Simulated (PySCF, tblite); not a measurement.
# C₄H₉BS₂: geometry, infrared bands and NMR shifts

Wanted: the infrared bands and NMR shifts of C₄H₉BS₂ (`B1CCCSCS1`), by calculation.

Programs: tblite 0.8.0 and PySCF 2.14.0, with density-fitted response routines of our own. Each step states its level of theory. These are calculated values for one molecule in the gas phase, unless marked as measured. Atoms count from 0, in the outputs and in this text.

### 1 The starting structure

16 atoms, charge 0, multiplicity 1; geometry from: force field or distance geometry start.

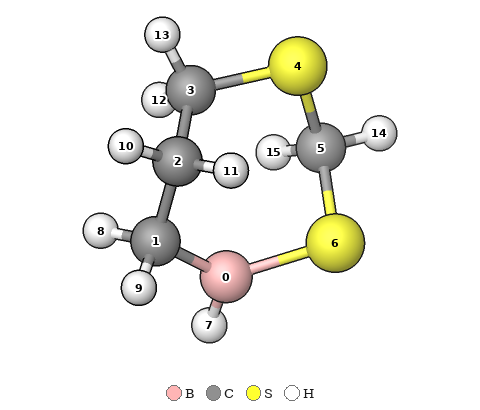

As it starts; boron pink, carbon grey, sulfur yellow, hydrogen white, atoms numbered.

### 2 Optimising the geometry with GFN2-xTB

What the job is given:

```
{"job": {"kind": "relax", "xc": "GFN2-xTB", "basis": "xTB"}, "charge": 0, "multiplicity": 1}
B      0.394200     1.645600     0.351300
C     -1.035600     0.984600     0.657600
C     -1.353600    -0.239500    -0.206800
C     -0.430800    -1.429300     0.032700
S      0.816600    -1.634400    -1.276700
C      1.950200    -0.320600    -0.729600
S      1.325700     1.311400    -1.254500
H      0.882200     2.362300     1.163700
H     -1.041900     0.674500     1.737400
H     -1.816800     1.754900     0.531900
H     -2.404400    -0.547600     0.037000
H     -1.375800     0.046100    -1.283000
H      0.055000    -1.382100     1.047100
H     -1.037800    -2.364600     0.035700
H      2.924000    -0.473200    -1.233800
H      2.141000    -0.379200     0.378500
```

Command:

```sh
OMP_NUM_THREADS=1 python probes_run.py task.json out
```

This one command runs all jobs of the session in turn.

What it wrote:

```text
step      E/eV     max force
  0    -567.58170    1.398
  1    -567.70133    0.856
  2    -567.76270    0.589
  3    -567.79495    0.458
  4    -567.81618    0.373
  5    -567.83024    0.360
  6    -567.85113    0.399
  7    -567.86679    0.366
  8    -567.88014    0.349
  9    -567.89377    0.331
 10    -567.91242    0.385
 11    -567.93777    0.477
 12    -567.96388    0.379
 13    -567.98418    0.286
 14    -567.99767    0.255
 15    -568.01122    0.292
 16    -568.02853    0.379
 17    -568.04831    0.381
 18    -568.06934    0.317
 19    -568.09183    0.406
 20    -568.11564    0.371
 21    -568.13421    0.464
 22    -568.15258    0.395
 23    -568.16742    0.330
 24    -568.18705    0.345
 25    -568.20005    0.455
 26    -568.21908    0.450
 27    -568.23010    0.290
 28    -568.23800    0.275
 29    -568.24359    0.243
 30    -568.25091    0.346
 31    -568.25978    0.349
 32    -568.26844    0.231
 33    -568.27489    0.165
 34    -568.27995    0.201
 35    -568.28616    0.239
 36    -568.29249    0.216
 37    -568.29709    0.129
 38    -568.29934    0.117
 39    -568.30072    0.107
 40    -568.30229    0.109
 41    -568.30413    0.119
 42    -568.30580    0.090
 43    -568.30715    0.090
 44    -568.30864    0.098
 45    -568.31114    0.156
 46    -568.31491    0.202
 47    -568.31895    0.168
 48    -568.32188    0.117
 49    -568.32384    0.120
 50    -568.32589    0.152
 51    -568.32929    0.228
 52    -568.33359    0.228
 53    -568.33737    0.148
 54    -568.33985    0.131
 55    -568.34214    0.119
 56    -568.34462    0.130
 57    -568.34777    0.119
 58    -568.35038    0.130
 59    -568.35291    0.128
 60    -568.35543    0.142
 61    -568.35837    0.145
 62    -568.36101    0.129
 63    -568.36350    0.119
 64    -568.36508    0.101
 65    -568.36609    0.089
 66    -568.36685    0.093
 67    -568.36830    0.082
 68    -568.36962    0.101
 69    -568.37123    0.115
 70    -568.37280    0.113
 71    -568.37461    0.117
 72    -568.37692    0.115
 73    -568.37958    0.138
 74    -568.38249    0.153
 75    -568.38545    0.178
 76    -568.38885    0.159
 77    -568.39167    0.136
 78    -568.39407    0.109
 79    -568.39607    0.103
 80    -568.39815    0.102
 81    -568.39932    0.079
 82    -568.39978    0.057
 83    -568.40004    0.053
 84    -568.40027    0.045
 85    -568.40069    0.048
 86    -568.40091    0.042
 87    -568.40121    0.049
 88    -568.40142    0.044
 89    -568.40163    0.033
 90    -568.40178    0.032
 91    -568.40189    0.028
 92    -568.40197    0.023
 93    -568.40205    0.022
 94    -568.40214    0.024
 95    -568.40221    0.017
 96    -568.40226    0.016
 97    -568.40229    0.014
 98    -568.40232    0.010
```

Step by step: (not every step is listed)

```csv
step,energy from step 0 (eV),largest force (eV/Å)
0,0.0000,1.3979
1,-0.1196,0.8555
2,-0.1810,0.5890
3,-0.2133,0.4576
4,-0.2345,0.3735
5,-0.2485,0.3599
6,-0.2694,0.3992
7,-0.2851,0.3665
8,-0.2984,0.3493
16,-0.4468,0.3785
24,-0.6054,0.3452
32,-0.6867,0.2306
40,-0.7206,0.1087
48,-0.7402,0.1173
56,-0.7629,0.1300
64,-0.7834,0.1009
72,-0.7952,0.1146
80,-0.8165,0.1025
88,-0.8197,0.0442
93,-0.8204,0.0218
94,-0.8204,0.0238
95,-0.8205,0.0175
96,-0.8206,0.0158
97,-0.8206,0.0137
98,-0.8206,0.0098
```

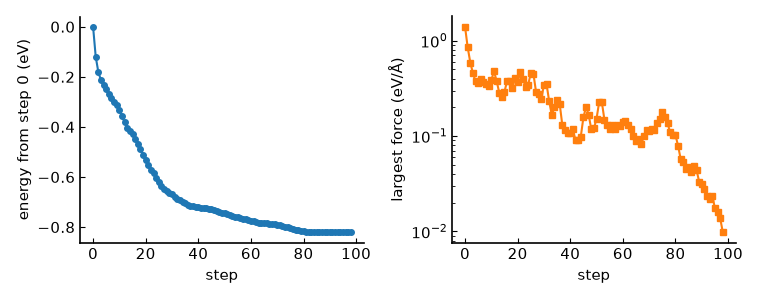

Energy and force, step by step.

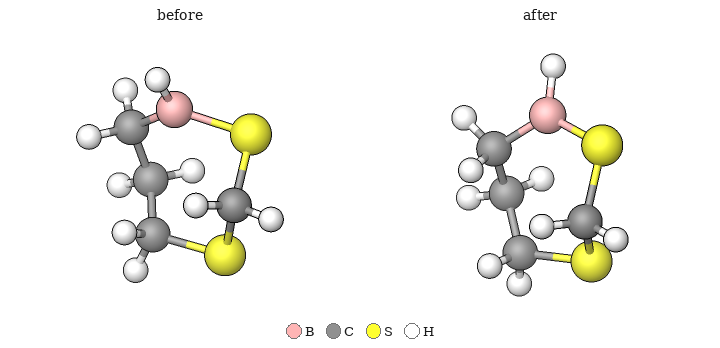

The geometry before (left) and after (right).

Distances of close pairs at the start and the end, largest changes first:

```csv
bond,before (Å),after (Å),change (Å)
B0–S6,1.886,1.755,-0.131
C5–H15,1.126,1.087,-0.039
C3–H12,1.126,1.092,-0.034
C2–H10,1.122,1.094,-0.028
C1–H8,1.123,1.096,-0.028
C3–H13,1.115,1.091,-0.024
C2–H11,1.114,1.092,-0.022
C5–H14,1.107,1.087,-0.020
```

The final coordinates are the input of the step that follows.

### 3 Vibrational analysis with GFN2-xTB

What the job is given:

```
{"job": {"kind": "ir", "xc": "GFN2-xTB", "basis": "xTB"}, "charge": 0, "multiplicity": 1}
B      0.246874     1.880683    -0.004801
C     -0.713899     0.883565     0.776057
C     -1.387324    -0.214436    -0.073469
C     -0.572305    -1.493227    -0.209270
S      0.833719    -1.402327    -1.367269
C      1.979906    -0.357544    -0.439739
S      1.788766     1.449601    -0.724694
H     -0.023737     3.013818    -0.116912
H     -0.178744     0.391425     1.595983
H     -1.509918     1.463946     1.247960
H     -2.331983    -0.492295     0.402927
H     -1.623375     0.171074    -1.067391
H     -0.182553    -1.821886     0.756208
H     -1.191497    -2.289087    -0.624826
H      2.980227    -0.607777    -0.784131
H      1.878245    -0.566589     0.621956
```

What it wrote:

```text
mode    cm-1     km/mol
  1     100.2      1.45
  2     131.7      0.69
  3     223.1      2.30
  4     249.7      1.26
  5     264.1      2.38
  6     287.2      2.72
  7     403.2      0.46
  8     435.6      0.33
  9     637.4      1.15
 10     662.0      9.89
 11     678.7     43.53
 12     695.6     11.75
 13     712.4      3.06
 14     783.6     10.52
 15     849.6     11.86
 16     867.7      5.81
 17     904.0     25.33
 18     972.3      7.58
 19     993.0      8.95
 20    1068.3      7.07
 21    1098.1     22.68
 22    1109.8     38.24
 23    1124.6     56.27
 24    1175.8     40.47
 25    1209.5      5.26
 26    1224.5      4.86
 27    1276.8     19.71
 28    1307.1      8.42
 29    1340.3      1.30
 30    1380.8      1.23
 31    1440.8      2.34
 32    1481.1      3.80
 33    1498.6      2.89
 34    2650.7     98.48
 35    2928.8     29.73
 36    2948.2     32.94
 37    2957.1     16.74
 38    2981.6     51.65
 39    2988.6     25.75
 40    2992.4      7.51
 41    2995.0     11.23
 42    3023.8      0.49
```

Hardware: 1 thread of Arm Neoverse N1, shared host.

The strongest bands and the atoms that carry them (share of the mass-weighted mode):

```csv
cm⁻¹,km/mol,atoms
679,43.5,"H7 28 %, B0 17 %, C5 14 %, C3 13 %"
1110,38.2,"H7 21 %, C2 17 %, B0 16 %, C3 11 %"
1125,56.3,"H11 24 %, B0 17 %, C1 12 %"
1176,40.5,"H14 64 %, H15 21 %"
2651,98.5,H7 92 %
2929,29.7,H8 88 %
2948,32.9,H10 82 %
2982,51.6,H9 85 %
```

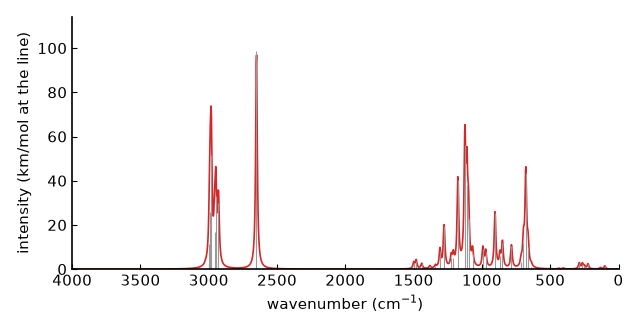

The infrared spectrum from these modes, unscaled. Lines are broadened to a width of 14 cm⁻¹ (Lorentzian).

### 4 NMR shieldings: PBE0/pcSseg-1

The job, as its differences from that of step 3:

```diff
@@ -1,2 +1,2 @@
-{"job": {"kind": "ir", "xc": "GFN2-xTB", "basis": "xTB"}, "charge": 0, "multiplicity": 1}
+{"job": {"kind": "nmr", "xc": "PBE0", "basis": "pcSseg-1"}, "charge": 0, "multiplicity": 1}
 B      0.246874     1.880683    -0.004801
```

Method: GIAO PBE0/pcSseg-1 NMR shielding, non-relativistic, gas phase.

What it wrote:

```text
coarse grid: 14264 points
cycle   1  E = -978.4538845450  dE =  7.336e-01  |g| = 3.236e-01  |ddm| = 3.661e+00
cycle   2  E = -978.4534705121  dE =  4.140e-04  |g| = 3.435e-01  |ddm| = 7.401e-01
cycle   3  E = -978.4848738038  dE = -3.140e-02  |g| = 6.031e-02  |ddm| = 3.810e-01
cycle   4  E = -978.4857587257  dE = -8.849e-04  |g| = 2.510e-02  |ddm| = 1.011e-01
cycle   5  E = -978.4859229620  dE = -1.642e-04  |g| = 6.660e-03  |ddm| = 3.299e-02
cycle   6  E = -978.4859343294  dE = -1.137e-05  |g| = 1.859e-03  |ddm| = 9.302e-03
cycle   7  E = -978.4859350505  dE = -7.211e-07  |g| = 5.377e-04  |ddm| = 2.231e-03
final grid: 127880 points
cycle   8  E = -978.5321848967  dE = -4.090e-05  |g| = 1.007e-02  |ddm| = 3.333e-02
cycle   9  E = -978.5321630997  dE =  2.180e-05  |g| = 1.358e-02  |ddm| = 2.117e-02
cycle  10  E = -978.5322104569  dE = -4.736e-05  |g| = 7.758e-04  |ddm| = 1.359e-02
cycle  11  E = -978.5322106217  dE = -1.647e-07  |g| = 1.243e-04  |ddm| = 1.220e-03
cycle  12  E = -978.5322106250  dE = -3.332e-09  |g| = 5.488e-05  |ddm| = 1.969e-04
cycle  13  E = -978.5322106258  dE = -7.717e-10  |g| = 1.470e-05  |ddm| = 7.927e-05
converged SCF energy = -978.5322106258

GIAO shielding tensors (ppm)
atom      isotropic    diamagn.    paramagn.     s11        s22        s33       span
  0 B       29.884     191.760    -161.876    -40.266      9.337    120.581    160.847
  1 C      161.488     249.229     -87.741    144.515    155.356    184.593     40.078
  2 C      157.456     246.219     -88.763    143.964    155.190    173.214     29.251
  3 C      138.451     248.914    -110.464    130.422    136.223    148.708     18.286
  4 S      430.248    1055.378    -625.130    269.567    440.333    580.843    311.276
  5 C      138.811     252.072    -113.261    104.930    147.760    163.742     58.813
  6 S      277.923    1056.476    -778.553     34.654    308.096    491.019    456.365
  7 H       24.472      28.173      -3.701     21.604     25.318     26.494      4.890
  8 H       30.452      31.350      -0.898     27.132     29.935     34.290      7.158
  9 H       29.442      29.848      -0.406     24.501     27.015     36.810     12.309
 10 H       29.628      29.824      -0.196     23.414     28.523     36.949     13.535
 11 H       30.214      29.951       0.263     27.294     28.393     34.954      7.660
 12 H       28.917      30.670      -1.753     23.950     28.727     34.075     10.125
 13 H       28.744      29.590      -0.845     22.736     27.852     35.645     12.909
 14 H       27.776      29.655      -1.878     20.749     27.577     35.001     14.252
 15 H       27.585      31.181      -3.596     23.727     27.264     31.765      8.038
```

It took 50 s on 1 thread of Arm Neoverse N1, shared host; peak memory 0.82 GiB.

The references, computed at this level on geometries of the same kind, shield at (ppm): ¹H TMS 31.72, ¹³C TMS 186.9, ¹¹B BF3·OEt2 100.1, ³³S CS2 504. Their shielding less the atom's gives the shift. The references are single molecules in the gas phase. Atoms listed in one row are averaged.

```csv
atoms,environment,σ (ppm),δ (ppm),δ scaled to CDCl3
C3,sp3 CH2 bonded to S,138.5,48.5,41.0
C5,sp3 CH2 bonded to 2 S,138.8,48.1,36.2
C2,sp3 CH2 in a ring,157.5,29.5,26.8
C1,sp3 CH2 bonded to B,161.5,25.4,22.9
H7,"hydrogen on a boron bonded to C, S, in a 7-membered ring",24.47,7.24,–
"H14, H15",hydrogen on an sp3 CH2 bonded to 2 S,27.68,4.04,3.91
"H12, H13",hydrogen on an sp3 CH2 bonded to S,28.83,2.89,2.83
"H10, H11",hydrogen on an sp3 CH2 in a ring,29.92,1.80,1.80
"H8, H9",hydrogen on an sp3 CH2 bonded to B,29.95,1.77,1.77
B0,"boron bonded to C, S, H, in a 7-membered ring",29.9,70.2,–
S6,"sulfur bonded to C, B, in a 7-membered ring",278,226,–
S4,sulfide sulfur,430,73,–
```

The scaled column applies a straight-line fit of computed shieldings to shifts measured in CDCl3, with any fitted terms for Cl, Br or S neighbours (root-mean-square error 0.16 ppm for H, 1.9 ppm for C).

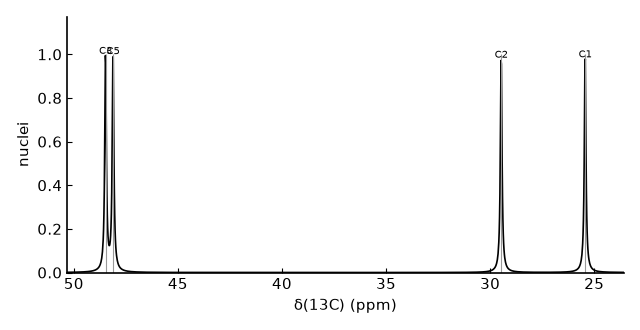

¹³C lines at the computed shifts, without couplings. Lines are broadened to a width of 0.09 ppm (Lorentzian).

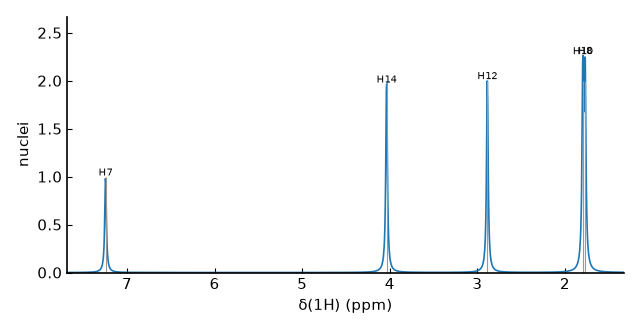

¹H lines at the computed shifts, without couplings. Lines are broadened to a width of 0.02 ppm (Lorentzian).

The run also stored atomic charges by several schemes (e):

```csv
atoms,Mulliken,IAO,Hirshfeld,ESP fit
B0,0.18,-0.06,0.09,0.21
C1,-0.42,-0.41,-0.14,-0.44
C2,-0.21,-0.24,-0.07,0.34
C3,-0.34,-0.33,-0.07,-0.51
S4,0.02,0.09,0.00,-0.17
C5,-0.42,-0.45,-0.08,-0.05
S6,-0.07,0.15,-0.01,-0.22
```

IAO charges:

B0 -0.06; C1 -0.41; C2 -0.24; C3 -0.33; S4 0.09; C5 -0.45; S6 0.15; H7 0.03; H8 0.14; H9 0.15; H10 0.14; H11 0.14; H12 0.14; H13 0.16; H14 0.18; H15 0.16

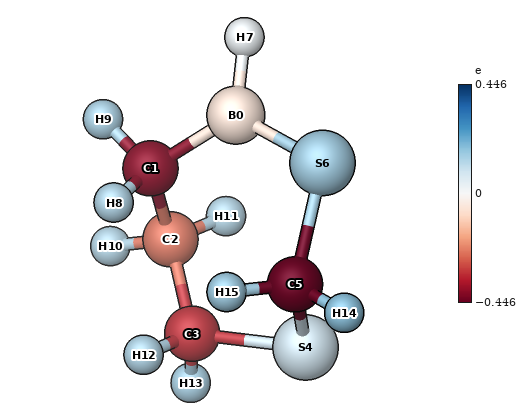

IAO charges, as colours on the atoms.

Mayer bond orders: B0–C1 0.98, C1–C2 1.02, C2–C3 1.01, C3–S4 1.01, S4–C5 1.00, C5–S6 0.95, S6–B0 1.33.

Ring of atoms B0, C1, C2, C3, S4, C5, S6: NICS(0) -0.6, NICS(1) -1.2, NICS(1)zz 4.8 ppm (means of both faces).

### 5 What came out

```
                                                              quantity                             value
                             strongest single infrared mode (GFN2-xTB)              2651 cm⁻¹, 98 km/mol
                                          zero-point energy (GFN2-xTB)                     78.7 kcal/mol
                                ¹³C shifts against TMS (PBE0/pcSseg-1)        48.5, 48.1, 29.5, 25.4 ppm
¹H shifts against TMS (PBE0/pcSseg-1, means over atoms taken as alike)  7.24, 4.04, 2.89, 1.80, 1.77 ppm
                           ¹¹B shifts against BF3·OEt2 (PBE0/pcSseg-1)                          70.2 ppm
                                ³³S shifts against CS2 (PBE0/pcSseg-1)                       226, 73 ppm
```

The optimisation took 98 steps and gained 0.821 eV; among the close pairs (by a distance rule), B0–S6 changed most, from 1.886 to 1.755 Å. All 42 modes are real, so the xTB geometry is a minimum. The strongest single mode, at 2651 cm⁻¹, moves mainly H7. Unscaled tight-binding wavenumbers are off by several per cent, some by more. Its intensities can rank the bands wrongly. At PBE0/pcSseg-1: Shielding is most anisotropic at S6 (span 456 ppm, paramagnetic term -779 ppm).
